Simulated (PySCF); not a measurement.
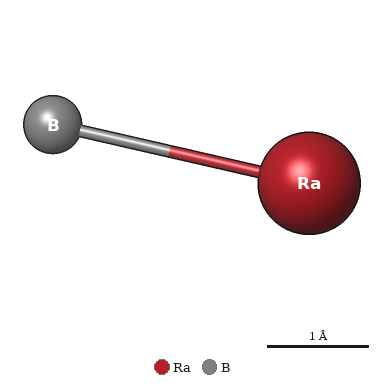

A diatomic species, drawn at its MP2/cc-pVTZ-DK/X2C (UHF) bond length. Charge 0, quartet. Singly occupied orbitals: π↑↑ σ↑. Program: PySCF 2.14.0; spin-free X2C-1e, Gaussian nucleus.

Give the equilibrium distance, the harmonic wavenumber and the dissociation energy to ground-configuration atoms with CCSD/cc-pVTZ-DK/X2C (UHF); M06/cc-pVTZ-DK/X2C (UKS); MP2/cc-pVTZ-DK/X2C (UHF); TPSSh/cc-pVTZ-DK/X2C (UKS).

The species is RaB.

```tsv
level	r_e (Å)	ω_e (cm⁻¹)	D_e (eV)
CCSD/cc-pVTZ-DK/X2C (UHF)	2.668	376	0.65
M06/cc-pVTZ-DK/X2C (UKS)	2.661	328	0.33
MP2/cc-pVTZ-DK/X2C (UHF)	2.634	385	0.66
TPSSh/cc-pVTZ-DK/X2C (UKS)	2.631	392	1.22
```

The run warned: the curve is not smooth near the minimum.
